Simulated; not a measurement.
# Changed inputs in constrained RPA: MnO2 (1T sheet)

Aim: hold the target of a cRPA run on MnO2 (1T sheet) and move one thing at a time.

Program: an electronic-structure code. Level of theory: constrained RPA on PBEsol, plane waves, PAW. Results are calculated unless marked as measured.

## 1. Starting point

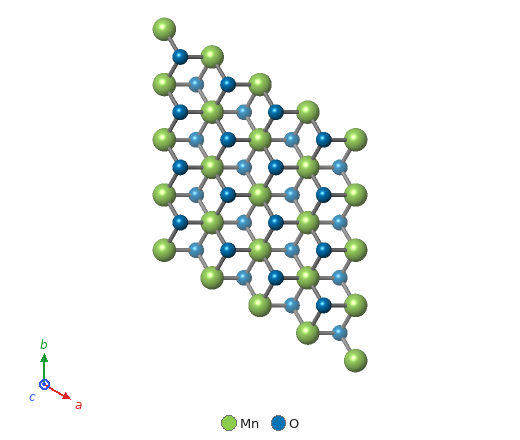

The cell as given, from above (manganese green, oxygen blue). 4×4×1 cells are drawn. Some periodic images of atoms are drawn too.

The cell holds 3 atoms: 1 Mn and 2 O. Cell: a = 2.735 Å, b = 2.735 Å, c = 28.557 Å, α = 90.0°, β = 90.0°, γ = 120.0°. Vacuum lies along c.

The structure was relaxed with PBEsol. The structure was generated from a model, not taken from a measurement. The runs that relaxed it are not among those shown. The program's search for lower electronic states was switched off, so nothing shows that the state found is the lowest. The default PAW set here is soft_2. Its files were made with PBE. The Coulomb interaction is cut off across the vacuum.

## 2. Base: Mn t2g, bands v2 to c1, 6×6×1 mesh, medium accuracy

Constrained RPA screens the interaction with every transition except those inside the target bands, which a later many-body model would treat itself.

Contents of input.yaml:

```yaml
crystal:
  lattice:
    - [0.0, -1.93377713, 1.93377713]
    - [1.93377713, 0.0, -1.93377713]
    - [16.48760825, 16.48760825, 16.48760825]
  atoms:
    - { symbol: Mn, position: [0.0, 0.0, 0.3217853089] }
    - { symbol: O, position: [0.3333333333, 0.6666666667, 0.3567021952] }
    - { symbol: O, position: [0.6666666667, 0.3333333333, 0.2868684227] }
  periodic: [true, true, false]
kpoints:
  mp_grid: { grid: [12, 12, 1] }
hamiltonian:
  xc: pbesol
scf:
  occupations: { method: gaussian, width: 0.08 }
  n_extra_bands: 19
  max_iter: 150
  lower_state_search: "off"
output:
  crpa:
    kmesh: [6, 6, 1]
    target_bands: [v2, c1]
    projections: [{ species: Mn, l: d, shell: 3, orbitals: [dxz, dyz, dxy] }]
  local_orbitals:
    kmesh: [12, 12, 1]
    orbitals: [{ species: Mn, l: d, shell: 3, orbitals: [dxz, dyz, dxy] }]
    window: { bands: [v2, c1] }
    seedname: lo
```

Command:

```console
$ dft run input.yaml --threads 4 --pin off --max-ram 14745MiB --backend cpu --events-out ev --progress --plain --runs-dir out
```

Numbers of over 12 decimals in the logs are rounded to 6 here.

Log:

```text
scf.n_extra_bands = 19 over 14 filled bands (N_el = 27.0): the run solves 33 bands
Engine: dft, aarch64-unknown-linux-gnu
Pseudopotentials: kind: paw
Pseudopotential: Mn, paw, valence charge 15, recommended cutoff 420 eV (normal), Mn.paw
Pseudopotential: O, paw, valence charge 6, recommended cutoff 420 eV (normal), O.paw
Functional definition: PBEsol
  exchange = pbesol_x
  correlation = pbesol_c
Crystal: 3 atoms, lattice volume = 184.966 Å³
Basis set: ecut = 420 eV, 3641 PW (Γ)
Bands: 33, of which v1, the nominal top of the filled ones, is band 14 counted from 1 (13 counted from 0)
Symmetry: 12 space group operations
Space group: P-3m1 (ITA 164), of the structure as read, at distance tolerance 5.7e-5 Å
k-points: 19 of 144
Non-local potential: Mn, projectors of the file, l = 0: 3, l = 1: 2, l = 2: 3, l = 3: 1
Non-local potential: O, projectors of the file, l = 0: 2, l = 1: 2, l = 2: 1
PAW form: soft (Blöchl's): semilocal exchange-correlation on the pseudo side does not see the compensation charge
PAW frozen core: Mn, regenerated for the run's functional, and the local potential with it (the file was generated under x = pbe(κ = 0.804, μ = 0.219515), c = pbe(β = 0.066725))
PAW frozen core: O, regenerated for the run's functional, and the local potential with it (the file was generated under x = pbe(κ = 0.804, μ = 0.219515), c = pbe(β = 0.066725))
PAW one-centre angular grid: Mn, 590 points (default); XC on 64 Gauss nodes
PAW one-centre angular grid: O, 110 points (default); XC on 64 Gauss nodes
Initial density: superposition of atomic densities (neutral atoms: chi_scale 0, normalization atom), corrected by the library's trained network
Initial wavefunctions: pseudopotential atomic-orbital guess
Functional: x = pbesol(κ = 0.804, μ = 0.123457), c = pbesol(β = 0.046)
SCF iter   1: F=—  HF=-4989.389922 eV  |F-HF|=—  |Δ(HF+E_count)|=         —  Δρ=7.98e-3  dr2=9.03e-2  ethr=1.77e-3  ⟨swp⟩=10.4  Hψ=4408  notcnv=0  defer=164
preconditioner: auto → LDOS  [metal: Δε(μ)=0.024 eV  Ē_g=18.405 eV  σ=0.080 eV  W_gap=0.17  n_scr=16 (ndim 8)  ℏωp=11.9 eV  f_vac=0.825  D(μ)=5.73/eV (n_scr^D=20)  β→1.0]
SCF iter   2: F=—  HF=-4989.376933 eV  |F-HF|=—  |Δ(HF+E_count)|=   1.30e-2  Δρ=5.60e-3  dr2=2.93e-2  ethr=3.34e-4  ⟨swp⟩=4.6  Hψ=1507  notcnv=0  defer=207
SCF iter   3: F=—  HF=-4989.371424 eV  |F-HF|=—  |Δ(HF+E_count)|=   5.51e-3  Δρ=1.94e-3  dr2=6.09e-3  ethr=1.09e-4  ⟨swp⟩=3.0  Hψ=918  notcnv=0  defer=207
SCF iter   4: F=—  HF=-4989.372054 eV  |F-HF|=—  |Δ(HF+E_count)|=   6.30e-4  Δρ=1.18e-3  dr2=9.76e-4  ethr=2.26e-5  ⟨swp⟩=2.4  Hψ=639  notcnv=0  defer=207
SCF iter   5: F=—  HF=-4989.372119 eV  |F-HF|=—  |Δ(HF+E_count)|=   6.51e-5  Δρ=2.48e-4  dr2=9.82e-5  ethr=3.61e-6  ⟨swp⟩=2.8  Hψ=781  notcnv=0  defer=207
SCF iter   6: F=—  HF=-4989.372244 eV  |F-HF|=—  |Δ(HF+E_count)|=   1.25e-4  Δρ=7.63e-5  dr2=1.09e-5  ethr=3.64e-7  ⟨swp⟩=2.8  Hψ=951  notcnv=0  defer=207
SCF iter   7: F=-4989.372257 eV  HF=-4989.372256 eV  |F-HF|=7.24e-7  |Δ(HF+E_count)|=   1.19e-5  Δρ=1.06e-5  dr2=6.90e-8  ethr=3.70e-10  ⟨swp⟩=21.6  Hψ=6662  notcnv=0
SCF 1 converged in 7 iterations: F = -4989.372257 eV  dr2 = 6.90e-8
[...]
NSCF: frozen V_eff on 22 k-points
NSCF: frozen V_eff on 7 k-points
[...]
cRPA screening: q 1/36
cRPA screening: q 2/36
cRPA screening: q 8/36 (q-point 3)
cRPA screening: q 14/36 (q-point 4)
cRPA screening: q 17/36 (q-point 8)
cRPA screening: q 23/36 (q-point 9)
cRPA screening: q 35/36 (q-point 15)
SCF converged after 7 iterations
Free energy (F): -4989.372257 eV
Harris-Foulkes:  -4989.372256 eV  (|F-HF|=7.24e-7)
Internal energy: -4989.354056 eV  (E = F + TS)
E sigma→0 (E₀):  -4989.363156 eV
Entropy (-TS):   -0.018201 eV (-6.067 meV/atom)
Fermi energy:    -7.009126 eV
--- Per-component energies (eV) ---
  E_band       = -775.117304
  E_kinetic    = 653.121851
  E_local      = -65959.932619  (includes V_loc(G=0)·N_el)
  E_nonlocal   = 332.912492
  E_hartree    = 32444.024548
  E_xc         = -259.022712
  E_vxc        = -332.673550  (∫ρ·V_xc dr)
  E_paw        = -1567.519287  (= ΣΔE_a)
  E_vpaw       = -356.614684  (= ΣTr[D̂ρ^β])
  E_aug_tail   = 0.004726  (compensation charges beyond the density's cutoff)
  E_ewald      = 29366.816719
  E_core_change = 0.240226  (= ΣΔE_core)
  E_smearing   = -0.018201  (= −TS)
  E_closure    = 0.000000  (closes the sum)
  Σ components = -4989.372257   (vs F -4989.372257, Δ=0.00e0)
--- Band table (eV; the first three rows and the last of 19) ---
  k-point 0: bands = [... 10 lower, -8.8895, -8.8895, -8.0734, -8.0734, -6.3031, -3.6706, -3.6706, -0.5321, ... 15 higher]
  k-point 1: bands = [... 10 lower, -9.4184, -9.2724, -7.8142, -7.7131, -6.2894, -3.8914, -3.7172, -0.3164, ... 15 higher]
  k-point 2: bands = [... 10 lower, -9.8179, -9.1173, -7.6124, -7.2475, -6.2813, -4.3325, -3.8126, 0.2868, ... 15 higher]
  k-point 18: bands = [... 10 lower, -11.0125, -10.6877, -7.5575, -6.6464, -6.6464, -4.1429, -4.1429, 6.9955, ... 15 higher]
  the weakly bound empty levels are not read free of the cell's end (no_gap_told)
--- cRPA (band scheme, projected local orbitals): target bands 13..15 (1-based), 3 Wannier function(s), 6×6×1 mesh, 30 bands' worth read of 35 solved, ecut_chi 136.0 eV, v(q+G=0) probe_charge, pair densities all_electron ---
  bands read: the sum over 30 bands ends inside a degenerate multiplet in 2 slots, whose members it reads at an even weight; the widest, k=14: bands 30 to 31 (counted from 1) at 1/2 each
  χ-basis size per q: N_G = 646..709
  window electrons = 3.0000, filled by tetrahedron_uncorrected; constrained ε̄⁻¹(q = 0, 0) head = 0.668384; min gauge Gram eig = 0.5982
  Kanamori averages over each shell's own Wannier functions (sites counted from 0, functions from 1):
    Site 0, 3D, 3 of 5 d orbitals (Wannier functions 1, 2, 3; wannier90's mr 2, 3, 5):
      screened: U = 4.0455 eV, U' = 3.1469 eV, J = 0.4266 eV
      screened, to within: U = 1.0e-2 eV, U' = 1.0e-2 eV, J = 9.4e-4 eV
      bare: V = 17.3415 eV, V' = 16.0697 eV, J = 0.5894 eV
  Hermiticity witness max|P − P†| over intra, direct and exchange elements: 1.60e-14 eV (screened), 9.03e-18 eV (bare)
  Reality witness max|Im| over intra, direct and exchange elements: 6.11e-17 eV (screened), 2.33e-17 eV (bare)
```

Run time: 51 s. Hardware: 4 threads of Arm Neoverse V1, shared host; peak memory 1.3 GiB; 3.2 min of CPU time.

The column dr2 measures how far the density is from self-consistency, as an energy; F and HF (Harris–Foulkes) agree once it is small.

This step gave:

- U: 4.046 eV
- U prime (inter-orbital): 3.147 eV
- J: 0.4266 eV
- bare V: 17.34 eV
- bare J: 0.5894 eV
- stated bound on U: 0.009912 eV
- U over bare V: 0.2333
- electrons in the window: 3.000
- head of the constrained inverse dielectric matrix: 0.6684
- least eigenvalue of the projection's overlap: 0.5982
- target functions: 3
- bands in the sums: 30
- r.m.s. miss of the model bands: 0.003666 eV
- width of the target bands: 1.794 eV
- weight of the projected orbitals in the window: 0.7870

On the Mn t2g shell, screening brings the on-site interaction from 17.3 eV down to U = 4.05 eV.

## 3. Changed: 9×9×1 mesh

input.yaml: that of step 2 with these lines changed.

```diff
@@ -21,9 +21,4 @@
   crpa:
-    kmesh: [6, 6, 1]
+    kmesh: [9, 9, 1]
     target_bands: [v2, c1]
     projections: [{ species: Mn, l: d, shell: 3, orbitals: [dxz, dyz, dxy] }]
-  local_orbitals:
-    kmesh: [12, 12, 1]
-    orbitals: [{ species: Mn, l: d, shell: 3, orbitals: [dxz, dyz, dxy] }]
-    window: { bands: [v2, c1] }
-    seedname: lo
```

Log:

```text
[...]
Crystal: 3 atoms, lattice volume = 184.966 Å³
Basis set: ecut = 420 eV, 3641 PW (Γ)
Bands: 33, of which v1, the nominal top of the filled ones, is band 14 counted from 1 (13 counted from 0)
Symmetry: 12 space group operations
[...]
k-points: 19 of 144
[...]
SCF iter   1: F=—  HF=-4989.389922 eV  |F-HF|=—  |Δ(HF+E_count)|=         —  Δρ=7.98e-3  dr2=9.03e-2  ethr=1.77e-3  ⟨swp⟩=10.4  Hψ=4408  notcnv=0  defer=164
[...]
SCF iter   7: F=-4989.372257 eV  HF=-4989.372256 eV  |F-HF|=7.24e-7  |Δ(HF+E_count)|=   1.19e-5  Δρ=1.06e-5  dr2=6.90e-8  ethr=3.70e-10  ⟨swp⟩=21.6  Hψ=6662  notcnv=0
SCF 1 converged in 7 iterations: F = -4989.372257 eV  dr2 = 6.90e-8
[...]
NSCF: frozen V_eff on 12 k-points
[...]
cRPA screening: q 1/81
cRPA screening: q 2/81
cRPA screening: q 8/81 (q-point 3)
cRPA screening: q 14/81 (q-point 4)
cRPA screening: q 20/81 (q-point 5)
[...]
Internal energy: -4989.354056 eV  (E = F + TS)
E sigma→0 (E₀):  -4989.363156 eV
Entropy (-TS):   -0.018201 eV (-6.067 meV/atom)
Fermi energy:    -7.009126 eV
[...]
--- Band table (eV; the first three rows and the last of 19) ---
  k-point 0: bands = [... 10 lower, -8.8895, -8.8895, -8.0734, -8.0734, -6.3031, -3.6706, -3.6706, -0.5321, ... 15 higher]
  k-point 1: bands = [... 10 lower, -9.4184, -9.2724, -7.8142, -7.7131, -6.2894, -3.8914, -3.7172, -0.3164, ... 15 higher]
  k-point 2: bands = [... 10 lower, -9.8179, -9.1173, -7.6124, -7.2475, -6.2813, -4.3325, -3.8126, 0.2868, ... 15 higher]
  k-point 18: bands = [... 10 lower, -11.0125, -10.6877, -7.5575, -6.6464, -6.6464, -4.1429, -4.1429, 6.9955, ... 15 higher]
  the weakly bound empty levels are not read free of the cell's end (no_gap_told)
[...]
χ-basis size per q: N_G = 644..709
[...]
Site 0, 3D, 3 of 5 d orbitals (Wannier functions 1, 2, 3; wannier90's mr 2, 3, 5):
      screened: U = 4.0445 eV, U' = 3.1496 eV, J = 0.4248 eV
      screened, to within: U = 7.2e-3 eV, U' = 7.2e-3 eV, J = 7.3e-4 eV
      bare: V = 17.2715 eV, V' = 16.0039 eV, J = 0.5875 eV
[...]
[key lines of the parts left out:]
SCF converged after 7 iterations
Free energy (F): -4989.372257 eV
```

Run time: 2.7 min. Hardware: 4 threads; peak memory 1.4 GiB; 10 min of CPU time.

Numbers from this step:

```yaml
u: 4.044 eV
u_prime_inter_orbital: 3.150 eV
j: 0.4248 eV
bare_v: 17.27 eV
bare_j: 0.5875 eV
stated_bound_on_u: 0.007130 eV
u_over_bare_v: 0.2342
electrons_in_the_window: 3
head_of_the_constrained_inverse_dielectric_matrix: 0.6843
least_eigenvalue_of_the_projection_s_overlap: 0.5913
target_functions: 3
bands_in_the_sums: 30
width_of_the_target_bands: 1.794 eV
weight_of_the_projected_orbitals_in_the_window: 0.7870
```

On the Mn t2g shell, screening brings the on-site interaction from 17.3 eV down to U = 4.04 eV.

## 4. Changed: accuracy high

input.yaml: that of step 3 with these lines changed.

```diff
@@ -21,4 +21,5 @@
   crpa:
-    kmesh: [9, 9, 1]
+    kmesh: [6, 6, 1]
     target_bands: [v2, c1]
     projections: [{ species: Mn, l: d, shell: 3, orbitals: [dxz, dyz, dxy] }]
+    accuracy: high
```

Log:

```text
[...]
Crystal: 3 atoms, lattice volume = 184.966 Å³
Basis set: ecut = 420 eV, 3641 PW (Γ)
Bands: 33, of which v1, the nominal top of the filled ones, is band 14 counted from 1 (13 counted from 0)
Symmetry: 12 space group operations
[...]
k-points: 19 of 144
[...]
the weakly bound empty levels are not read free of the cell's end (no_gap_told)
[...]
χ-basis size per q: N_G = 646..709
[...]
Site 0, 3D, 3 of 5 d orbitals (Wannier functions 1, 2, 3; wannier90's mr 2, 3, 5):
      screened: U = 4.0469 eV, U' = 3.1481 eV, J = 0.4268 eV
      screened, to within: U = 9.1e-4 eV, U' = 9.1e-4 eV, J = 7.4e-5 eV
      bare: V = 17.3415 eV, V' = 16.0697 eV, J = 0.5894 eV
[...]
[key lines of the parts left out:]
SCF converged after 7 iterations
Free energy (F): -4989.372257 eV
Fermi energy:    -7.009126 eV
```

Elapsed: 68 s, on 4 threads; peak memory 1.3 GiB; 4.2 min of CPU time.

Numbers from this step:

```
U                                                 : 4.047 eV
U prime (inter-orbital)                           : 3.148 eV
J                                                 : 0.4268 eV
bare V                                            : 17.34 eV
bare J                                            : 0.5894 eV
stated bound on U                                 : 9.02e-4 eV
U over bare V                                     : 0.2334
electrons in the window                           : 3.000
head of the constrained inverse dielectric matrix : 0.6684
least eigenvalue of the projection's overlap      : 0.5982
target functions                                  : 3
bands in the sums                                 : 30
width of the target bands                         : 1.794 eV
weight of the projected orbitals in the window    : 0.7870
```

On the Mn t2g shell, screening brings the on-site interaction from 17.3 eV down to U = 4.05 eV.

## 5. Changed: accuracy low

input.yaml: that of step 4 with these lines changed.

```diff
@@ -24,2 +24,2 @@
     projections: [{ species: Mn, l: d, shell: 3, orbitals: [dxz, dyz, dxy] }]
-    accuracy: high
+    accuracy: low
```

Log:

```text
[...]
Crystal: 3 atoms, lattice volume = 184.966 Å³
Basis set: ecut = 420 eV, 3641 PW (Γ)
Bands: 33, of which v1, the nominal top of the filled ones, is band 14 counted from 1 (13 counted from 0)
Symmetry: 12 space group operations
[...]
k-points: 19 of 144
[...]
the weakly bound empty levels are not read free of the cell's end (no_gap_told)
[...]
χ-basis size per q: N_G = 646..709
[...]
Site 0, 3D, 3 of 5 d orbitals (Wannier functions 1, 2, 3; wannier90's mr 2, 3, 5):
      screened: U = 4.0325 eV, U' = 3.1359 eV, J = 0.4256 eV
      screened, to within: U = 7.0e-2 eV, U' = 7.0e-2 eV, J = 6.6e-3 eV
      bare: V = 17.3415 eV, V' = 16.0697 eV, J = 0.5894 eV
[...]
[key lines of the parts left out:]
SCF converged after 7 iterations
Free energy (F): -4989.372257 eV
Fermi energy:    -7.009126 eV
```

Run time: 38 s. Hardware: 4 threads; peak memory 1.2 GiB; 2.3 min of CPU time.

Numbers from this step:

```yaml
u: 4.032 eV
u_prime_inter_orbital: 3.136 eV
j: 0.4256 eV
bare_v: 17.34 eV
bare_j: 0.5894 eV
stated_bound_on_u: 0.06951 eV
u_over_bare_v: 0.2325
electrons_in_the_window: 3.000
head_of_the_constrained_inverse_dielectric_matrix: 0.6684
least_eigenvalue_of_the_projection_s_overlap: 0.5982
target_functions: 3
bands_in_the_sums: 30
width_of_the_target_bands: 1.794 eV
weight_of_the_projected_orbitals_in_the_window: 0.7870
```

On the Mn t2g shell, screening brings the on-site interaction from 17.3 eV down to U = 4.03 eV.

## 6. Changed: spin-orbit coupling, which the program doesn't serve

This step: constrained RPA on PBEsol with spin-orbit coupling, plane waves, PAW.

input.yaml: that of step 5 with these lines changed.

```diff
@@ -19,2 +19,5 @@
   lower_state_search: "off"
+magnetization:
+  noncollinear: true
+  spin_orbit: true
 output:
@@ -24,2 +27 @@
     projections: [{ species: Mn, l: d, shell: 3, orbitals: [dxz, dyz, dxy] }]
-    accuracy: low
```

Log:

```text
Error: output.crpa with magnetization.noncollinear: true — the cRPA pipeline runs scalar-band solve channels only (unpolarised or collinear) — spinor oscillator elements are not implemented; use a collinear or unpolarised deck, or drop the output.crpa: request
```

Elapsed: 0.03 s, on 4 threads; peak memory 0.034 GiB.

The program refused the input before any cycle.

The program's message: “Error: output.crpa with magnetization.noncollinear: true — the cRPA pipeline runs scalar-band solve channels only (unpolarised or collinear) — spinor oscillator elements are not implemented; use a col …”

The fault put into this input: spin-orbit coupling, which the program doesn't serve.

[end of part 1 of 2]

[Paths, hosts, dates, memory and timing lines, banners, echoed tables and standing remarks are left out of the program output.]

[Logs are printed without paths, hosts, clocks, repeated set-up lines and the standing remarks that a program may print on its own settings, such as how far it seeks lower states.]

[Runs of the session that timed out or met a known fault of the program may be left out.]

[Hosts, paths, dates, database ids (printed as entryN), source tags and the programs' standing remarks are cut or masked in the printed files.]
